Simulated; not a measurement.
**C5: levels of theory**

Aim: for C5, compare levels of theory; the runs are relaxing the atoms, batch in weak fields and harmonic vibrations.

Method: Hartree-Fock, Gaussian basis cc-pVTZ, and further levels as typed in the inputs.

**1. The starting structure**

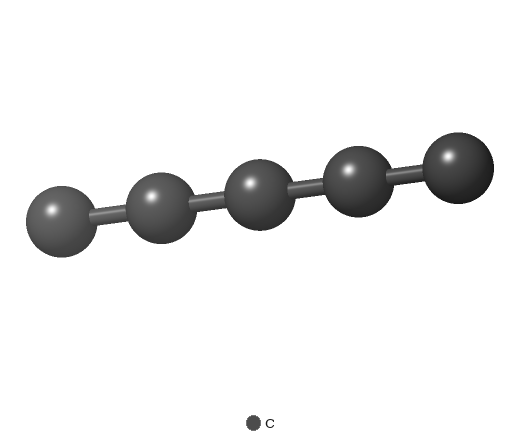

The starting structure, seen from a chosen angle (carbon dark grey).

Coordinates:

```xyz
5

C     0.0000    0.0000   -2.5850
C     0.0000    0.0000   -1.2850
C     0.0000    0.0000    0.0000
C     0.0000    0.0000    1.2850
C     0.0000    0.0000    2.5850
```

**2. Relaxing the atoms: C5**

Input file input.yaml:

```yaml
relax:
  f_tol: 0.001
  max_steps: 200
crystal:
  periodic: [false, false, false]
  atoms:
    - { symbol: C, position_ang: [0.0, 0.0, -2.585] }
    - { symbol: C, position_ang: [0.0, 0.0, -1.285] }
    - { symbol: C, position_ang: [0.0, 0.0, 0.0] }
    - { symbol: C, position_ang: [0.0, 0.0, 1.285] }
    - { symbol: C, position_ang: [0.0, 0.0, 2.585] }
basis:
  gaussian: { orbitals: cc-pVTZ }
hamiltonian:
  xc: hf
output:
  orbitals: {}
```

On the command line:

```bash
$ dft run input.yaml --threads 4 --pin off --max-ram 6144MiB --backend cpu --events-out ev --progress --plain --runs-dir out
```

Standard output, shortened:

```text
Warning: RAYON_NUM_THREADS=4 ignored (pool sized by the plan → 4); use --threads N
[...]
Functional definition: HF
[...]
1085 factors; their error is unknown
[...]
mean field -5144.90079166 eV, -189.0716167544 hartree, gradient 2.1e-5 eV, S^2 0.000000; 0 other end points of the search recorded, 0 dependent functions left out
[...]
reference -5144.90079166 eV, -189.0716167544 hartree; 15, 15 occupied and 135, 135 virtual orbitals, 1085 factors
relax step   1: F+E_penalty+E_count = -5144.90079166 eV  Δ(F+E_penalty+E_count) = +0.000e0 eV  max|allowed force component| = 2.597e0 eV/Å  Δτ_max = 0.0000 Å  (52 SCF iters, accepted)
[...]
mean field -5145.01503788 eV, -189.0758152255 hartree, gradient 2.3e-5 eV, S^2 0.000000; 1 other end points of the search recorded, 0 dependent functions left out
[...]
reference -5145.01503788 eV, -189.0758152255 hartree; 15, 15 occupied and 135, 135 virtual orbitals, 1085 factors
Total energy: -5145.01503788 eV, -189.0758152255 hartree
Atom 0 at     0.000000    -0.000000    -2.534347 Å, force     0.000000    -0.000000     0.000137 eV/Å
Atom 1 at    -0.000000     0.000000    -1.269434 Å, force    -0.000000     0.000000    -0.000347 eV/Å
Atom 2 at    -0.000000     0.000000     0.000000 Å, force    -0.000000     0.000000     0.000000 eV/Å
Atom 3 at    -0.000000     0.000000     1.269434 Å, force     0.000000    -0.000000     0.000347 eV/Å
Atom 4 at     0.000000    -0.000000     2.534347 Å, force    -0.000000    -0.000000    -0.000137 eV/Å
Dipole moment:     0.000000     0.000000    -0.000000 e Å
```

It took 8.7 s on 4 threads of Arm Neoverse N1, shared host; peak memory 0.34 GiB.

The steps of the relaxation:

| step | E - E(step 1) (eV) | largest force component (eV/Å) |
| --- | --- | --- |
| 1 | 0.0000 | 2.5971 |
| 2 | -0.1132 | 0.2733 |
| 3 | -0.1142 | 0.0167 |
| 4 | -0.1142 | 0.0003 |

Step 1 is the start.

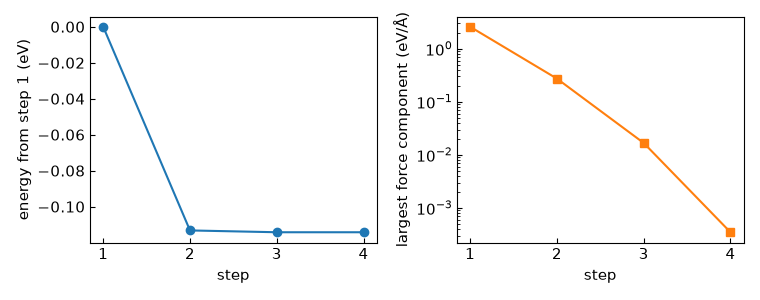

Energy and largest force along the relaxation.

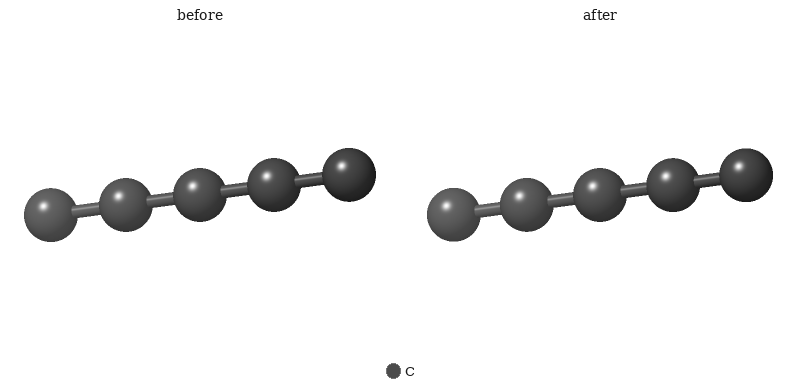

The structure before (left) and after (right) the relaxation, drawn at the same scale.

Before: Bond lengths: C1–C2 1.300 Å, C2–C3 1.285 Å, C3–C4 1.285 Å, C4–C5 1.300 Å. Angles: C1–C2–C3 180.0°, C2–C3–C4 180.0°, C3–C4–C5 180.0°.

After: Bond lengths: C1–C2 1.265 Å, C2–C3 1.269 Å, C3–C4 1.269 Å, C4–C5 1.265 Å. Angles: C1–C2–C3 180.0°, C2–C3–C4 180.0°, C3–C4–C5 180.0°.

**3. Batch in weak fields**

It takes final geometries of earlier steps.

Input file input.yaml:

```yaml
hamiltonian:
  xc: hf
batch:
  members: [f0p.yaml, f0m.yaml, f1p.yaml, f1m.yaml, f2p.yaml, f2m.yaml]
output:
  forces: true
scf:
  lower_state_search: "off"
# f0m.yaml, one of 6 members:
crystal:
  periodic: [false, false, false]
  atoms:
    - { symbol: C, position_ang: [0.0, 0.0, -2.53434749] }
    - { symbol: C, position_ang: [0.0, 0.0, -1.26943398] }
    - { symbol: C, position_ang: [0.0, 0.0, 0.0] }
    - { symbol: C, position_ang: [0.0, 0.0, 1.26943398] }
    - { symbol: C, position_ang: [0.0, 0.0, 2.53434749] }
basis:
  gaussian:
    orbitals: cc-pVTZ
    point_charges:
      - { charge: 2.500062, position_ang: [60.0, 0.0, 0.0] }
      - { charge: -2.500062, position_ang: [-60.0, 0.0, 0.0] }
```

Standard output, shortened:

```text
Warning: RAYON_NUM_THREADS=4 ignored (pool sized by the plan → 4); use --threads N
[...]
[... 1 set-up line as earlier in the session ...]
[...]
Member 0: Total energy: -5145.01509850 eV, -189.0758174534 hartree
Member 0: Atom 0 at     0.000000     0.000000    -2.534347 Å, force    -0.002836    -0.000000     0.000126 eV/Å
Member 0: Atom 1 at     0.000000     0.000000    -1.269434 Å, force    -0.002326    -0.000000    -0.000342 eV/Å
[...]
Member 5: Atom 2 at     0.000000     0.000000     0.000000 Å, force     0.000000    -0.000000    -0.105628 eV/Å
Member 5: Atom 3 at     0.000000     0.000000     1.269434 Å, force    -0.000000     0.000000     0.101046 eV/Å
Member 5: Atom 4 at     0.000000     0.000000     2.534347 Å, force    -0.000000    -0.000000    -0.047914 eV/Å
Member 5: Dipole moment:     0.000000    -0.000000    -0.028831 e Å
Member 5: Checks for a lower state left out: stability, starts, cluster_reference, orbital_swaps, neighbouring_geometries, increment
```

It took 7.2 s on 4 threads of Arm Neoverse N1, shared host; peak memory 0.83 GiB.

**4. Harmonic vibrations**

It takes the final geometry of step 3.

Input file input.yaml:

```yaml
crystal:
  periodic: [false, false, false]
  atoms:
    - { symbol: C, position_ang: [0.0, 0.0, -2.53434749] }
    - { symbol: C, position_ang: [0.0, 0.0, -1.26943398] }
    - { symbol: C, position_ang: [0.0, 0.0, 0.0] }
    - { symbol: C, position_ang: [0.0, 0.0, 1.26943398] }
    - { symbol: C, position_ang: [0.0, 0.0, 2.53434749] }
basis:
  gaussian: { orbitals: cc-pVTZ }
hamiltonian:
  xc: hf
phonons: {}
```

On the command line:

```bash
$ dft run input.yaml --threads 4 --pin off --max-ram 6144MiB --backend cpu --events-out ev --progress --plain --runs-dir out
```

Standard output, shortened:

```text
Warning: RAYON_NUM_THREADS=4 ignored (pool sized by the plan → 4); use --threads N
[...]
[... 1 set-up line as earlier in the session ...]
[...]
1085 factors; their error is unknown
[...]
mean field -5145.01503788 eV, -189.0758152255 hartree, gradient 2.2e-5 eV, S^2 0.000000; 0 other end points of the search recorded, 0 dependent functions left out
[...]
reference -5145.01503788 eV, -189.0758152255 hartree; 15, 15 occupied and 135, 135 virtual orbitals, 1085 factors
[...]
Atom 1 at     0.000000     0.000000    -1.269434 Å, force     0.000000    -0.000000    -0.000344 eV/Å
Atom 2 at     0.000000     0.000000     0.000000 Å, force    -0.000000     0.000000     0.000000 eV/Å
Atom 3 at     0.000000     0.000000     1.269434 Å, force     0.000000    -0.000000     0.000344 eV/Å
Atom 4 at     0.000000     0.000000     2.534347 Å, force    -0.000000     0.000000    -0.000135 eV/Å
Dipole moment:     0.000000    -0.000000     0.000000 e Å
Vibrations: 108.79 108.79 203.49 203.49 622.17 622.17 851.65 1610.86 2198.21 2315.28 cm⁻¹, zero-point energy 0.548315 eV
```

Run time: 19 s. Hardware: 4 threads of Arm Neoverse N1, shared host; peak memory 0.34 GiB.

Harmonic frequencies from the force constants, with rigid motions projected out (i: imaginary):

```tsv
mode	cm⁻¹	IR (km/mol)
1	109	6.4
2	109	6.4
3	204	0.0
4	204	0.0
5	622	20.8
6	622	20.8
7	852	0.0
8	1612	95.9
9	2199	0.0
10	2316	7231.6
```

**5. Relaxing the atoms: LDA, Gaussian basis cc-pVTZ**

Input file input.yaml:

```yaml
relax:
  f_tol: 0.001
  max_steps: 200
crystal:
  periodic: [false, false, false]
  atoms:
    - { symbol: C, position_ang: [0.0, 0.0, -2.585] }
    - { symbol: C, position_ang: [0.0, 0.0, -1.285] }
    - { symbol: C, position_ang: [0.0, 0.0, 0.0] }
    - { symbol: C, position_ang: [0.0, 0.0, 1.285] }
    - { symbol: C, position_ang: [0.0, 0.0, 2.585] }
basis:
  gaussian: { orbitals: cc-pVTZ }
hamiltonian:
  xc: lda
```

On the command line:

```bash
$ dft run input.yaml --threads 4 --pin off --max-ram 6144MiB --backend cpu --events-out ev --progress --plain --runs-dir out
```

Standard output, shortened:

```text
Warning: RAYON_NUM_THREADS=4 ignored (pool sized by the plan → 4); use --threads N
[...]
Functional definition: SPW92
[...]
820 factors; their error is unknown
[...]
mean field -5129.45281017 eV, -188.5039139056 hartree, gradient 3.0e-5 eV, S^2 0.000000; 0 other end points of the search recorded, 0 dependent functions left out
[...]
reference -5129.45284342 eV, -188.5039151277 hartree; 15, 15 occupied and 135, 135 virtual orbitals, 820 factors
[...]
Atom 0 at    -0.000000     0.000000    -2.568148 Å, force     0.000000     0.000000    -0.000020 eV/Å
Atom 1 at     0.000000    -0.000000    -1.280301 Å, force    -0.000000    -0.000000     0.000145 eV/Å
Atom 2 at     0.000000    -0.000000    -0.000000 Å, force    -0.000000    -0.000000    -0.000000 eV/Å
Atom 3 at     0.000000    -0.000000     1.280301 Å, force     0.000000    -0.000000    -0.000145 eV/Å
Atom 4 at    -0.000000     0.000000     2.568148 Å, force     0.000000     0.000000     0.000020 eV/Å
Dipole moment:     0.000000    -0.000000    -0.000000 e Å
```

Wall time 3.9 s (4 threads of Arm Neoverse N1, shared host); peak memory 0.22 GiB.

Relaxation path:

```
step  E - E(step 1) (eV)  largest force component (eV/Å)
   1              0.0000                          0.7682
   2             -0.0105                          0.1802
   3             -0.0111                          0.0063
   4             -0.0111                          0.0001
```

Step 1 is the start.

Before: Bond lengths: C1–C2 1.300 Å, C2–C3 1.285 Å, C3–C4 1.285 Å, C4–C5 1.300 Å. Angles: C1–C2–C3 180.0°, C2–C3–C4 180.0°, C3–C4–C5 180.0°.

After: Bond lengths: C1–C2 1.288 Å, C2–C3 1.280 Å, C3–C4 1.280 Å, C4–C5 1.288 Å. Angles: C1–C2–C3 180.0°, C2–C3–C4 180.0°, C3–C4–C5 180.0°.

**6. Batch in weak fields**

It takes final geometries of earlier steps.

Input file input.yaml:

```yaml
hamiltonian:
  xc: lda
batch:
  members: [f0p.yaml, f0m.yaml, f1p.yaml, f1m.yaml, f2p.yaml, f2m.yaml]
output:
  forces: true
scf:
  lower_state_search: "off"
# f0m.yaml, one of 6 members:
crystal:
  periodic: [false, false, false]
  atoms:
    - { symbol: C, position_ang: [0.0, 0.0, -2.56814803] }
    - { symbol: C, position_ang: [0.0, 0.0, -1.28030081] }
    - { symbol: C, position_ang: [0.0, 0.0, 0.0] }
    - { symbol: C, position_ang: [0.0, 0.0, 1.28030081] }
    - { symbol: C, position_ang: [0.0, 0.0, 2.56814803] }
basis:
  gaussian:
    orbitals: cc-pVTZ
    point_charges:
      - { charge: 2.500062, position_ang: [60.0, 0.0, 0.0] }
      - { charge: -2.500062, position_ang: [-60.0, 0.0, 0.0] }
```

Standard output, shortened:

```text
Warning: RAYON_NUM_THREADS=4 ignored (pool sized by the plan → 4); use --threads N
[...]
[... 1 set-up line as earlier in the session ...]
[...]
Member 0: Total energy: -5129.46396645 eV, -188.5043238915 hartree
Member 0: Atom 0 at     0.000000     0.000000    -2.568148 Å, force    -0.005018     0.000000    -0.000023 eV/Å
Member 0: Atom 1 at     0.000000     0.000000    -1.280301 Å, force     0.002184    -0.000000     0.000144 eV/Å
[...]
Member 4: Atom 2 at     0.000000     0.000000     0.000000 Å, force    -0.000000     0.000000     0.048251 eV/Å
Member 4: Atom 3 at     0.000000     0.000000     1.280301 Å, force     0.000000    -0.000000    -0.056065 eV/Å
Member 4: Atom 4 at     0.000000     0.000000     2.568148 Å, force    -0.000000     0.000000     0.031870 eV/Å
Member 4: Dipole moment:     0.000000    -0.000000     0.027944 e Å
Member 4: Checks for a lower state left out: stability, starts, cluster_reference, orbital_swaps, neighbouring_geometries, increment
```

Run time: 4 s. Hardware: 4 threads of Arm Neoverse N1, shared host; peak memory 0.35 GiB.

**7. Harmonic vibrations**

It takes the final geometry of step 6.

Input file input.yaml:

```yaml
crystal:
  periodic: [false, false, false]
  atoms:
    - { symbol: C, position_ang: [0.0, 0.0, -2.56814803] }
    - { symbol: C, position_ang: [0.0, 0.0, -1.28030081] }
    - { symbol: C, position_ang: [0.0, 0.0, 0.0] }
    - { symbol: C, position_ang: [0.0, 0.0, 1.28030081] }
    - { symbol: C, position_ang: [0.0, 0.0, 2.56814803] }
basis:
  gaussian: { orbitals: cc-pVTZ }
hamiltonian:
  xc: lda
phonons: {}
```

On the command line:

```bash
$ dft run input.yaml --threads 4 --pin off --max-ram 6144MiB --backend cpu --events-out ev --progress --plain --runs-dir out
```

Standard output, shortened:

```text
Warning: RAYON_NUM_THREADS=4 ignored (pool sized by the plan → 4); use --threads N
[...]
[... 1 set-up line as earlier in the session ...]
[...]
820 factors; their error is unknown
[...]
mean field -5129.46387116 eV, -188.5043203896 hartree, gradient 1.2e-6 eV, S^2 0.000000; 0 other end points of the search recorded, 0 dependent functions left out
[...]
reference -5129.46390429 eV, -188.5043216072 hartree; 15, 15 occupied and 135, 135 virtual orbitals, 820 factors
[...]
Atom 1 at     0.000000     0.000000    -1.280301 Å, force    -0.000000    -0.000000     0.000145 eV/Å
Atom 2 at     0.000000     0.000000     0.000000 Å, force     0.000000    -0.000000    -0.000000 eV/Å
Atom 3 at     0.000000     0.000000     1.280301 Å, force     0.000000     0.000000    -0.000145 eV/Å
Atom 4 at     0.000000     0.000000     2.568148 Å, force    -0.000000     0.000000     0.000019 eV/Å
Dipole moment:    -0.000000    -0.000000     0.000000 e Å
Vibrations: 112.51 112.51 213.44 213.44 563.33 563.33 783.69 1462.95 2001.83 2243.71 cm⁻¹, zero-point energy 0.512720 eV
```

Run time: 11 s. Hardware: 4 threads of Arm Neoverse N1, shared host; peak memory 0.14 GiB.

Harmonic frequencies from the force constants, with rigid motions projected out (i: imaginary):

```tsv
mode	cm⁻¹	IR (km/mol)
1	113	18.0
2	113	18.0
3	214	0.0
4	214	0.0
5	564	0.7
6	564	0.7
7	784	0.0
8	1464	152.0
9	2003	0.0
10	2245	1996.0
```

**8. Relaxing the atoms: PBE, Gaussian basis cc-pVTZ**

Input file input.yaml:

```yaml
relax:
  f_tol: 0.001
  max_steps: 200
crystal:
  periodic: [false, false, false]
  atoms:
    - { symbol: C, position_ang: [0.0, 0.0, -2.585] }
    - { symbol: C, position_ang: [0.0, 0.0, -1.285] }
    - { symbol: C, position_ang: [0.0, 0.0, 0.0] }
    - { symbol: C, position_ang: [0.0, 0.0, 1.285] }
    - { symbol: C, position_ang: [0.0, 0.0, 2.585] }
basis:
  gaussian: { orbitals: cc-pVTZ }
hamiltonian:
  xc: pbe
```

On the command line:

```bash
$ dft run input.yaml --threads 4 --pin off --max-ram 6144MiB --backend cpu --events-out ev --progress --plain --runs-dir out
```

Standard output, shortened:

```text
Warning: RAYON_NUM_THREADS=4 ignored (pool sized by the plan → 4); use --threads N
[...]
Functional definition: PBE
[...]
820 factors; their error is unknown
[...]
mean field -5170.98451206 eV, -190.0301757992 hartree, gradient 2.6e-5 eV, S^2 0.000000; 0 other end points of the search recorded, 0 dependent functions left out
[...]
reference -5170.98454762 eV, -190.0301771059 hartree; 15, 15 occupied and 135, 135 virtual orbitals, 820 factors
[...]
Atom 0 at     0.000000    -0.000000    -2.584691 Å, force    -0.000000    -0.000000    -0.000182 eV/Å
Atom 1 at    -0.000000     0.000000    -1.287974 Å, force    -0.000000    -0.000000     0.000150 eV/Å
Atom 2 at    -0.000000     0.000000    -0.000000 Å, force     0.000000     0.000000    -0.000000 eV/Å
Atom 3 at    -0.000000     0.000000     1.287974 Å, force     0.000000    -0.000000    -0.000150 eV/Å
Atom 4 at     0.000000    -0.000000     2.584691 Å, force    -0.000000     0.000000     0.000182 eV/Å
Dipole moment:    -0.000000     0.000000     0.000000 e Å
```

It took 4.7 s on 4 threads of Arm Neoverse N1, shared host; peak memory 0.23 GiB.

The steps of the relaxation:

| step | E - E(step 1) (eV) | largest force component (eV/Å) |
| --- | --- | --- |
| 1 | 0.0000 | 0.4168 |
| 2 | -0.0013 | 0.0823 |
| 3 | -0.0013 | 0.0002 |

Step 1 is the start.

Before: Bond lengths: C1–C2 1.300 Å, C2–C3 1.285 Å, C3–C4 1.285 Å, C4–C5 1.300 Å. Angles: C1–C2–C3 180.0°, C2–C3–C4 180.0°, C3–C4–C5 180.0°.

After: Bond lengths: C1–C2 1.297 Å, C2–C3 1.288 Å, C3–C4 1.288 Å, C4–C5 1.297 Å. Angles: C1–C2–C3 180.0°, C2–C3–C4 180.0°, C3–C4–C5 180.0°.

**9. Batch in weak fields**

It takes final geometries of earlier steps.

Input file input.yaml:

```yaml
hamiltonian:
  xc: pbe
batch:
  members: [f0p.yaml, f0m.yaml, f1p.yaml, f1m.yaml, f2p.yaml, f2m.yaml]
output:
  forces: true
scf:
  lower_state_search: "off"
# f0m.yaml, one of 6 members:
crystal:
  periodic: [false, false, false]
  atoms:
    - { symbol: C, position_ang: [0.0, 0.0, -2.58469098] }
    - { symbol: C, position_ang: [0.0, 0.0, -1.28797392] }
    - { symbol: C, position_ang: [0.0, 0.0, 0.0] }
    - { symbol: C, position_ang: [0.0, 0.0, 1.28797392] }
    - { symbol: C, position_ang: [0.0, 0.0, 2.58469098] }
basis:
  gaussian:
    orbitals: cc-pVTZ
    point_charges:
      - { charge: 2.500062, position_ang: [60.0, 0.0, 0.0] }
      - { charge: -2.500062, position_ang: [-60.0, 0.0, 0.0] }
```

Standard output, shortened:

```text
Warning: RAYON_NUM_THREADS=4 ignored (pool sized by the plan → 4); use --threads N
[...]
[... 1 set-up line as earlier in the session ...]
[...]
Member 1: Total energy: -5170.98591194 eV, -190.0302272438 hartree
Member 1: Atom 0 at     0.000000     0.000000    -2.584691 Å, force     0.004730     0.000000    -0.000178 eV/Å
Member 1: Atom 1 at     0.000000     0.000000    -1.287974 Å, force    -0.001792    -0.000000     0.000133 eV/Å
[...]
Member 5: Atom 2 at     0.000000     0.000000     0.000000 Å, force     0.000000    -0.000000    -0.048050 eV/Å
Member 5: Atom 3 at     0.000000     0.000000     1.287974 Å, force    -0.000000     0.000000     0.055373 eV/Å
Member 5: Atom 4 at     0.000000     0.000000     2.584691 Å, force     0.000000    -0.000000    -0.031196 eV/Å
Member 5: Dipole moment:    -0.000000     0.000000    -0.028327 e Å
Member 5: Checks for a lower state left out: stability, starts, cluster_reference, orbital_swaps, neighbouring_geometries, increment
```

It took 5.3 s on 4 threads of Arm Neoverse N1, shared host; peak memory 0.35 GiB.

**10. Harmonic vibrations**

It takes the final geometry of step 9.

Input file input.yaml:

```yaml
crystal:
  periodic: [false, false, false]
  atoms:
    - { symbol: C, position_ang: [0.0, 0.0, -2.58469098] }
    - { symbol: C, position_ang: [0.0, 0.0, -1.28797392] }
    - { symbol: C, position_ang: [0.0, 0.0, 0.0] }
    - { symbol: C, position_ang: [0.0, 0.0, 1.28797392] }
    - { symbol: C, position_ang: [0.0, 0.0, 2.58469098] }
basis:
  gaussian: { orbitals: cc-pVTZ }
hamiltonian:
  xc: pbe
phonons: {}
```

On the command line:

```bash
$ dft run input.yaml --threads 4 --pin off --max-ram 6144MiB --backend cpu --events-out ev --progress --plain --runs-dir out
```

Standard output, shortened:

```text
Warning: RAYON_NUM_THREADS=4 ignored (pool sized by the plan → 4); use --threads N
[...]
[... 1 set-up line as earlier in the session ...]
[...]
820 factors; their error is unknown
[...]
mean field -5170.98581468 eV, -190.0302236692 hartree, gradient 2.4e-5 eV, S^2 0.000000; 0 other end points of the search recorded, 0 dependent functions left out
[...]
reference -5170.98585021 eV, -190.0302249750 hartree; 15, 15 occupied and 135, 135 virtual orbitals, 820 factors
[...]
Atom 1 at     0.000000     0.000000    -1.287974 Å, force     0.000000    -0.000000     0.000130 eV/Å
Atom 2 at     0.000000     0.000000     0.000000 Å, force    -0.000000     0.000000    -0.000000 eV/Å
Atom 3 at     0.000000     0.000000     1.287974 Å, force     0.000000    -0.000000    -0.000130 eV/Å
Atom 4 at     0.000000     0.000000     2.584691 Å, force     0.000000    -0.000000     0.000172 eV/Å
Dipole moment:     0.000000     0.000000     0.000000 e Å
Vibrations: 113.70 113.70 216.50 216.50 551.30 551.30 770.33 1437.02 1965.41 2199.89 cm⁻¹, zero-point energy 0.504346 eV
```

Run time: 15 s. Hardware: 4 threads of Arm Neoverse N1, shared host; peak memory 0.15 GiB.

Harmonic frequencies from the force constants, with rigid motions projected out (i: imaginary):

```tsv
mode	cm⁻¹	IR (km/mol)
1	114	16.3
2	114	16.3
3	217	0.0
4	217	0.0
5	552	1.2
6	552	1.2
7	771	0.0
8	1438	150.8
9	1966	0.0
10	2201	1976.3
```

**11. Relaxing the atoms: B3LYP, Gaussian basis 6-31g***

Input file input.yaml:

```yaml
relax:
  f_tol: 0.001
  max_steps: 200
crystal:
  periodic: [false, false, false]
  atoms:
    - { symbol: C, position_ang: [0.0, 0.0, -2.585] }
    - { symbol: C, position_ang: [0.0, 0.0, -1.285] }
    - { symbol: C, position_ang: [0.0, 0.0, 0.0] }
    - { symbol: C, position_ang: [0.0, 0.0, 1.285] }
    - { symbol: C, position_ang: [0.0, 0.0, 2.585] }
basis:
  gaussian: { orbitals: "6-31g*" }
hamiltonian:
  xc: { name: B3LYP }
```

On the command line:

```bash
$ dft run input.yaml --threads 4 --pin off --max-ram 6144MiB --backend cpu --events-out ev --progress --plain --runs-dir out
```

Standard output, shortened:

```text
Warning: RAYON_NUM_THREADS=4 ignored (pool sized by the plan → 4); use --threads N
[...]
Functional definition: B3LYP
[...]
809 factors; integrals over basis functions are off by at most 1.3e-4 eV
[...]
mean field -5175.73077341 eV, -190.2045976865 hartree, gradient 4.6e-5 eV, S^2 0.000000; 0 other end points of the search recorded, 0 dependent functions left out
[...]
reference -5175.73098429 eV, -190.2046054361 hartree; 15, 15 occupied and 60, 60 virtual orbitals, 809 factors
[...]
Atom 0 at     0.000000     0.000000    -2.578486 Å, force     0.000000     0.000000     0.000068 eV/Å
Atom 1 at    -0.000000    -0.000000    -1.286532 Å, force    -0.000000    -0.000000     0.000074 eV/Å
Atom 2 at    -0.000000    -0.000000     0.000000 Å, force     0.000000     0.000000     0.000000 eV/Å
Atom 3 at     0.000000    -0.000000     1.286532 Å, force    -0.000000     0.000000    -0.000074 eV/Å
Atom 4 at     0.000000     0.000000     2.578486 Å, force     0.000000     0.000000    -0.000068 eV/Å
Dipole moment:    -0.000000    -0.000000    -0.000000 e Å
```

It took 5.9 s on 4 threads of Arm Neoverse N1, shared host; peak memory 0.14 GiB.

Step by step:

```
step  E - E(step 1) (eV)  largest force component (eV/Å)
   1              0.0000                          0.6573
   2             -0.0045                          0.1066
   3             -0.0046                          0.0016
   4             -0.0046                          0.0001
```

Step 1 is the start.

Before: Bond lengths: C1–C2 1.300 Å, C2–C3 1.285 Å, C3–C4 1.285 Å, C4–C5 1.300 Å. Angles: C1–C2–C3 180.0°, C2–C3–C4 180.0°, C3–C4–C5 180.0°.

After: Bond lengths: C1–C2 1.292 Å, C2–C3 1.287 Å, C3–C4 1.287 Å, C4–C5 1.292 Å. Angles: C1–C2–C3 180.0°, C2–C3–C4 180.0°, C3–C4–C5 180.0°.

(Part 1 of 2 ends here.)
